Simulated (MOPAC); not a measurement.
## Frequency calculation, with input and output: C$_{5}$H$_{5}$N (part 1 of 3)

C$_{5}$H$_{5}$N, computed with AM1, closed shell (MOPAC 23.2.5).

The geometry was optimised with AM1.

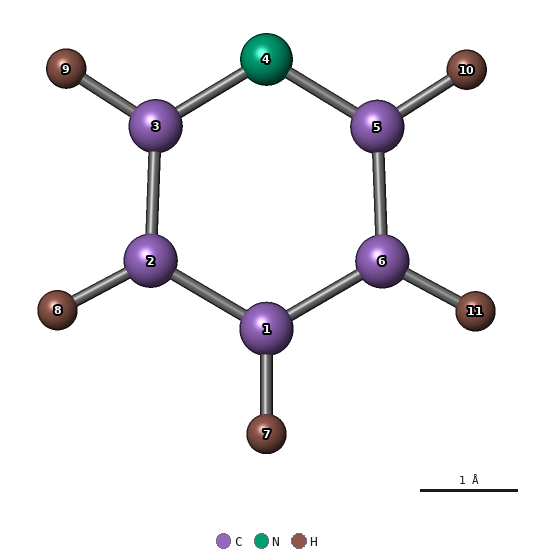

**Figure 1.** The input geometry (ball-and-stick view, seen on its broad side; atoms are numbered from 1 in the order of the input). Bond lengths as drawn: C–C 1.40 to 1.41 Å, C–H 1.10 Å and C–N 1.35 Å.

The input (c5h5n.mop):
```
AM1 FORCE THERMO(200,600,200) THREADS=1 AUX(PRECISION=6)
C5H5N

C -0.669733 1 -0.778843 1 -0.619668 1
C -0.433902 1 -0.976520 1 0.742024 1
C 0.360538 1 -0.038853 1 1.427363 1
N 0.908110 1 1.042807 1 0.839539 1
C 0.669867 1 1.217019 1 -0.475095 1
C -0.110611 1 0.336311 1 -1.246403 1
H -1.285453 1 -1.489732 1 -1.189147 1
H -0.854898 1 -1.840586 1 1.271570 1
H 0.572062 1 -0.157232 1 2.505111 1
H 1.130824 1 2.111317 1 -0.931270 1
H -0.271849 1 0.527548 1 -2.314920 1
```

Launch command:
```bash
mopac c5h5n.mop
```

Log:
```
MOPAC v23.2.5
AM1 CALCULATION RESULTS

 *  AM1        - The AM1 Hamiltonian to be used
 *  FORCE      - FORCE CALCULATION SPECIFIED
 *  THREADS=1  - MULTI-THREADING NOT USED
 *  AUX        - OUTPUT AUXILIARY INFORMATION
 *  THERMO     - THERMODYNAMIC QUANTITIES TO BE CALCULATED
AM1 FORCE THERMO(200,600,200) THREADS=1 AUX(PRECISION=6)
 C5H5N

   ATOM   CHEMICAL          X               Y               Z
  NUMBER   SYMBOL      (ANGSTROMS)     (ANGSTROMS)     (ANGSTROMS)

     1       C         -0.66973300  *  -0.77884300  *  -0.61966800  *
     2       C         -0.43390200  *  -0.97652000  *   0.74202400  *
     3       C          0.36053800  *  -0.03885300  *   1.42736300  *
     4       N          0.90811000  *   1.04280700  *   0.83953900  *
     5       C          0.66986700  *   1.21701900  *  -0.47509500  *
     6       C         -0.11061100  *   0.33631100  *  -1.24640300  *
     7       H         -1.28545300  *  -1.48973200  *  -1.18914700  *
     8       H         -0.85489800  *  -1.84058600  *   1.27157000  *
     9       H          0.57206200  *  -0.15723200  *   2.50511100  *
    10       H          1.13082400  *   2.11131700  *  -0.93127000  *
    11       H         -0.27184900  *   0.52754800  *  -2.31492000  *

          CARTESIAN COORDINATES

    NO.       ATOM           X           Y           Z

     1         C         -0.6697     -0.7788     -0.6197
     2         C         -0.4339     -0.9765      0.7420
     3         C          0.3605     -0.0389      1.4274
     4         N          0.9081      1.0428      0.8395
     5         C          0.6699      1.2170     -0.4751
     6         C         -0.1106      0.3363     -1.2464
     7         H         -1.2855     -1.4897     -1.1891
     8         H         -0.8549     -1.8406      1.2716
     9         H          0.5721     -0.1572      2.5051
    10         H          1.1308      2.1113     -0.9313
    11         H         -0.2718      0.5275     -2.3149

           Empirical Formula: C5 H5 N  =    11 atoms

      MOLECULAR POINT GROUP   :   C2v

      RHF CALCULATION, NO. OF DOUBLY OCCUPIED LEVELS = 15

          HEAT OF FORMATION =      31.968884 KCALS/MOLE

          CARTESIAN COORDINATE DERIVATIVES

   NUMBER  ATOM         X            Y            Z

     1       C     -0.004801    -0.028127     0.021847
     2       C     -0.014805    -0.061834    -0.002593
     3       C      0.068491     0.045252     0.020143
     4       N     -0.032585     0.008931    -0.003799
     5       C     -0.011699    -0.053170     0.007423
     6       C      0.004477     0.049010    -0.007651
     7       H      0.020096     0.037269    -0.003343
     8       H     -0.021097    -0.001027    -0.012351
     9       H      0.004348    -0.003175    -0.008474
    10       H     -0.013489     0.005599    -0.006546
    11       H      0.001064     0.001274    -0.004656

 DIPOLE           X         Y         Z       TOTAL
 POINT-CHG.    -0.467    -0.791    -0.001     0.919
 HYBRID        -0.536    -0.909     0.000     1.055
 SUM           -1.003    -1.700    -0.000     1.974

          GRADIENT NORM =   0.14807

          MOLECULAR WEIGHT =   79.10

          ROTATIONAL CONSTANTS IN CM(-1)

          A =    0.19905741   B =    0.19123413   C =    0.09753368

           PRINCIPAL MOMENTS OF INERTIA IN UNITS OF 10**(-40)*GRAM-CM**2

          A =      140.6265   B =      146.3795   C =      287.0060

          ORIENTATION OF MOLECULE IN FORCE CALCULATION

    NO.       ATOM         X         Y         Z

     1          C      -0.7201   -1.2202    0.0002
     2          C       0.6759   -1.2202    0.0002
     3          C       1.3458    0.0172    0.0002
     4          N       0.7118    1.2061   -0.0000
     5          C      -0.6354    1.1864   -0.0002
     6          C      -1.3949    0.0019   -0.0002
     7          H      -1.2790   -2.1671    0.0002
     8          H       1.2436   -2.1593    0.0000
     9          H       2.4495    0.0627    0.0001
    10          H      -1.1292    2.1746   -0.0006
    11          H      -2.4915    0.0452   -0.0004

    FIRST DERIVATIVES WILL BE USED IN THE CALCULATION OF SECOND DERIVATIVES

          ESTIMATED TIME TO COMPLETE CALCULATION =        0.00 SECONDS

    FOR POINT-GROUP C2v  THERE ARE   4 UNIQUE SYMMETRY FUNCTIONS.

 STEP:   1 TIME =     0.00 SECS, INTEGRAL =      0.00 TIME LEFT: 172800.00
 STEP:   2 TIME =     0.01 SECS, INTEGRAL =      0.01 TIME LEFT: 172799.99
 STEP:   3 TIME =     0.00 SECS, INTEGRAL =      0.01 TIME LEFT: 172799.99
 STEP:   4 TIME =     0.01 SECS, INTEGRAL =      0.02 TIME LEFT: 172799.98
 STEP:   5 TIME =     0.01 SECS, INTEGRAL =      0.02 TIME LEFT: 172799.98
 STEP:   6 TIME =     0.00 SECS, INTEGRAL =      0.02 TIME LEFT: 172799.98
 STEP:   7 TIME =     0.01 SECS, INTEGRAL =      0.03 TIME LEFT: 172799.97
 STEP:   8 TIME =     0.00 SECS, INTEGRAL =      0.03 TIME LEFT: 172799.97
 STEP:   9 TIME =     0.01 SECS, INTEGRAL =      0.04 TIME LEFT: 172799.96
 STEP:  10 TIME =     0.01 SECS, INTEGRAL =      0.05 TIME LEFT: 172799.95
 STEP:  11 TIME =     0.00 SECS, INTEGRAL =      0.05 TIME LEFT: 172799.95
 STEP:  12 TIME =     0.01 SECS, INTEGRAL =      0.05 TIME LEFT: 172799.95
 STEP:  13                       INTEGRAL =      0.05 TIME LEFT: 172799.95
 STEP:  14                       INTEGRAL =      0.05 TIME LEFT: 172799.95
 STEP:  15                       INTEGRAL =      0.05 TIME LEFT: 172799.95
 STEP:  16                       INTEGRAL =      0.05 TIME LEFT: 172799.95
 STEP:  17                       INTEGRAL =      0.05 TIME LEFT: 172799.95
 STEP:  18                       INTEGRAL =      0.05 TIME LEFT: 172799.95
 STEP:  19 TIME =     0.00 SECS, INTEGRAL =      0.05 TIME LEFT: 172799.95
 STEP:  20 TIME =     0.01 SECS, INTEGRAL =      0.06 TIME LEFT: 172799.94
 STEP:  21 TIME =     0.00 SECS, INTEGRAL =      0.06 TIME LEFT: 172799.94
 STEP:  22 TIME =     0.01 SECS, INTEGRAL =      0.07 TIME LEFT: 172799.93
 STEP:  23 TIME =     0.00 SECS, INTEGRAL =      0.07 TIME LEFT: 172799.93
 STEP:  24 TIME =     0.00 SECS, INTEGRAL =      0.07 TIME LEFT: 172799.93
 STEP:  25 TIME =     0.01 SECS, INTEGRAL =      0.08 TIME LEFT: 172799.92
 STEP:  26 TIME =     0.00 SECS, INTEGRAL =      0.08 TIME LEFT: 172799.92
 STEP:  27 TIME =     0.01 SECS, INTEGRAL =      0.09 TIME LEFT: 172799.91
 STEP:  28                       INTEGRAL =      0.09 TIME LEFT: 172799.91
 STEP:  29                       INTEGRAL =      0.09 TIME LEFT: 172799.91
 STEP:  30                       INTEGRAL =      0.09 TIME LEFT: 172799.91
 STEP:  31                       INTEGRAL =      0.09 TIME LEFT: 172799.91
 STEP:  32                       INTEGRAL =      0.09 TIME LEFT: 172799.91
 STEP:  33                       INTEGRAL =      0.09 TIME LEFT: 172799.91

(To convert to Hartree/Bohr^2, multiply by (10^(-21) x N x a0^2)/(4.184 x 627.51) =  0.0642)

           FORCE MATRIX IN MILLIDYNES/ANGSTROM

                  C  1       C  2       C  3       N  4       C  5       C  6
 ------------------------------------------------------------------------------
     C    1  17.567119
     C    2   6.702232  17.221588
     C    3   2.679268   6.075260  17.756136
     N    4   2.038885   2.976985   7.488934  15.590453
     C    5   2.681125   1.901315   3.506323   7.493561  17.756136
     C    6   6.697865   2.479509   1.908263   2.979804   6.075260  17.221588
     H    7   4.982583   0.636151   0.123053   0.044254   0.123019   0.636187
     H    8   0.639066   5.026566   0.613564   0.114974   0.009137   0.116376
     H    9   0.103278   0.599316   4.820567   0.718750   0.156566   0.010633
     H   10   0.103914   0.011473   0.157528   0.719437   4.820356   0.599199
     H   11   0.639501   0.117237   0.009054   0.114839   0.614036   5.026398

                  H  7       H  8       H  9       H 10       H 11
 ------------------------------------------------------------------
     H    7   5.727217
     H    8   0.025760   5.773189
     H    9   0.012666   0.016543   5.582576
     H   10   0.012686   0.018435   0.018557   5.582576
     H   11   0.025731   0.011060   0.018350   0.016543   5.773189

          HEAT OF FORMATION =      31.968884 KCALS/MOLE

          ZERO POINT ENERGY      56.653 KCAL/MOL

           NORMAL COORDINATE ANALYSIS (Total motion = 1 Angstrom)

   Root No.       1         2         3         4         5         6         7         8

                 1 A2      1 B1      2 B1      1 B2      1 A1      3 B1      2 A2      4 B1

                 363.9     399.9     661.6     676.2     676.2     783.3     906.4     950.2

           1    0.0000   -0.0000    0.0000    0.0417   -0.0641    0.0000   -0.0000    0.0000
           2   -0.0000    0.0000   -0.0000   -0.0247   -0.1085   -0.0000    0.0000   -0.0000
           3   -0.0000    0.0828   -0.0334    0.0000    0.0000   -0.0241    0.0000   -0.0384
           4   -0.0000    0.0000   -0.0000    0.0283   -0.0710    0.0000   -0.0000    0.0000
           5    0.0000   -0.0000    0.0000   -0.1040    0.0342   -0.0000    0.0000   -0.0000
           6    0.0631   -0.0496    0.0370    0.0000   -0.0000   -0.0168    0.0389   -0.0152
           7    0.0000    0.0000    0.0000   -0.1047   -0.0513    0.0000   -0.0000   -0.0000
           8   -0.0000   -0.0000   -0.0000   -0.0240    0.0382   -0.0000    0.0000    0.0000
           9   -0.0646   -0.0311   -0.0415   -0.0000   -0.0000   -0.0194    0.0269    0.0536
          10   -0.0000   -0.0000   -0.0000   -0.0320    0.0604   -0.0000   -0.0000    0.0000
          11    0.0000    0.0000    0.0000    0.0189    0.1022    0.0000    0.0000   -0.0000
          12    0.0000    0.0814    0.0613   -0.0000   -0.0000    0.0192   -0.0000   -0.0239
          13   -0.0000    0.0000    0.0000   -0.0294    0.0582    0.0000    0.0000   -0.0000
          14    0.0000   -0.0000   -0.0000    0.1033   -0.0266   -0.0000   -0.0000    0.0000
          15    0.0646   -0.0311   -0.0415   -0.0000    0.0000   -0.0194   -0.0269    0.0536
          16    0.0000    0.0000   -0.0000    0.1047    0.0642    0.0000    0.0000    0.0000
          17   -0.0000   -0.0000    0.0000    0.0253   -0.0457   -0.0000   -0.0000   -0.0000
          18   -0.0631   -0.0496    0.0370    0.0000    0.0000   -0.0168   -0.0389   -0.0152
          19   -0.0000   -0.0000    0.0000   -0.0604   -0.0619   -0.0000   -0.0000   -0.0000
          20   -0.0000    0.0000   -0.0000    0.0357   -0.1048    0.0000    0.0000    0.0000
          21   -0.0000    0.2397   -0.1348   -0.0000    0.0000    0.1978    0.0000    0.2461
          22   -0.0000    0.0000   -0.0000    0.0791    0.0132   -0.0000    0.0000   -0.0000
          23    0.0000   -0.0000    0.0000   -0.0688    0.0820    0.0000   -0.0000    0.0000
          24    0.1779   -0.1317    0.1006    0.0000   -0.0000    0.2248   -0.2497    0.0450
          25    0.0000    0.0000    0.0000   -0.1019   -0.0452   -0.0000    0.0000    0.0000
          26   -0.0000   -0.0000   -0.0000    0.0066   -0.0789    0.0000   -0.0000   -0.0000
          27   -0.1944   -0.0856   -0.2061   -0.0000    0.0000    0.1185   -0.1846   -0.2320
          28   -0.0000    0.0000    0.0000   -0.0550   -0.0473   -0.0000   -0.0000    0.0000
          29    0.0000   -0.0000   -0.0000    0.0861   -0.0777    0.0000    0.0000   -0.0000
          30    0.1944   -0.0856   -0.2061   -0.0000    0.0000    0.1184    0.1846   -0.2320
          31    0.0000    0.0000   -0.0000    0.0984    0.0655   -0.0000   -0.0000   -0.0000
          32   -0.0000   -0.0000    0.0000   -0.0361    0.0511    0.0000    0.0000    0.0000
          33   -0.1779   -0.1317    0.1006    0.0000    0.0000    0.2248    0.2497    0.0450

   Root No.       9        10        11        12        13        14        15        16

                 3 A2      5 B1      2 A1      2 B2      3 A1      3 B2      4 A1      4 B2

                 991.3    1007.0    1054.4    1149.4    1153.1    1179.4    1222.0    1281.7

           1    0.0000    0.0000    0.0425   -0.0164   -0.0114   -0.0103   -0.0073    0.0369
           2   -0.0000   -0.0000    0.0719    0.0097   -0.0193    0.0061   -0.0123   -0.0218
           3   -0.0000   -0.0685   -0.0000   -0.0000    0.0000   -0.0000    0.0000    0.0000
           4   -0.0000   -0.0000    0.0368    0.0153    0.0223    0.0155    0.0004   -0.0065
           5    0.0000    0.0000   -0.0700   -0.0158   -0.0159    0.0150   -0.0179   -0.0148
           6    0.0435    0.0510    0.0000    0.0000    0.0000    0.0000    0.0000    0.0000
           7    0.0000    0.0000   -0.0732    0.0216   -0.0229   -0.0168   -0.0071    0.0068
           8   -0.0000   -0.0000   -0.0068   -0.0004    0.0072   -0.0347    0.0124    0.0498
           9   -0.0552   -0.0231   -0.0000    0.0000   -0.0000    0.0000   -0.0000   -0.0000
          10   -0.0000   -0.0000    0.0487   -0.0171   -0.0074   -0.0160    0.0101   -0.0056
          11   -0.0000    0.0000    0.0824    0.0101   -0.0125    0.0095    0.0171    0.0033
          12    0.0000    0.0077   -0.0000   -0.0000   -0.0000   -0.0000   -0.0000    0.0000
          13   -0.0000    0.0000    0.0294    0.0108    0.0174    0.0223    0.0143   -0.0404
          14    0.0000   -0.0000   -0.0674   -0.0187   -0.0166    0.0315   -0.0003   -0.0299
          15    0.0552   -0.0231    0.0000    0.0000    0.0000   -0.0000    0.0000   -0.0000
          16    0.0000   -0.0000   -0.0791    0.0213   -0.0247   -0.0056   -0.0158    0.0098
          17   -0.0000    0.0000   -0.0015   -0.0058    0.0119   -0.0209   -0.0083    0.0128
          18   -0.0435    0.0510   -0.0000    0.0000   -0.0000    0.0000   -0.0000   -0.0000
          19    0.0000   -0.0000    0.0405   -0.1351   -0.0107    0.3641   -0.0081   -0.0265
          20   -0.0000    0.0000    0.0685    0.0799   -0.0182   -0.2153   -0.0138    0.0157
          21   -0.0000    0.2735   -0.0000   -0.0000    0.0000    0.0001    0.0000   -0.0000
          22    0.0000    0.0000    0.0204   -0.1270    0.2385   -0.1592   -0.1457   -0.1754
          23   -0.0000   -0.0000   -0.0767   -0.1004    0.1157   -0.0922   -0.1053   -0.1170
          24   -0.1649   -0.1828    0.0000   -0.0000    0.0000   -0.0000   -0.0000   -0.0000
          25   -0.0000   -0.0000   -0.0660    0.0127   -0.0271   -0.0198   -0.0167    0.0151
          26    0.0000    0.0000   -0.1218    0.1962    0.1521    0.0212    0.2625   -0.1820
          27    0.2364    0.0682    0.0000   -0.0000   -0.0000   -0.0000   -0.0000    0.0000
          28    0.0000   -0.0000   -0.0749   -0.1658    0.1463   -0.0281    0.2380    0.1668
          29   -0.0000    0.0000   -0.1165   -0.1057    0.0496    0.0072    0.1118    0.0745
          30   -0.2364    0.0682    0.0000   -0.0000    0.0000   -0.0000    0.0000    0.0000
          31   -0.0000    0.0000   -0.0771    0.0268   -0.0136    0.0040   -0.0221    0.0180
          32    0.0000   -0.0000   -0.0191    0.1596    0.2647    0.1840   -0.1784    0.2101
          33    0.1649   -0.1828   -0.0000   -0.0000   -0.0000   -0.0000    0.0000   -0.0000

   Root No.      17        18        19        20        21        22        23        24

                 5 A1      5 B2      6 B2      6 A1      7 A1      7 B2      8 B2      8 A1

                1298.0    1316.7    1521.8    1603.7    1756.7    1770.1    3147.6    3151.4
```

Timing: the MOPAC run behind this (11 atoms in its input) took 0.12 s (wall time) on one thread of Arm Neoverse V1. The host was shared, so the time is rough.
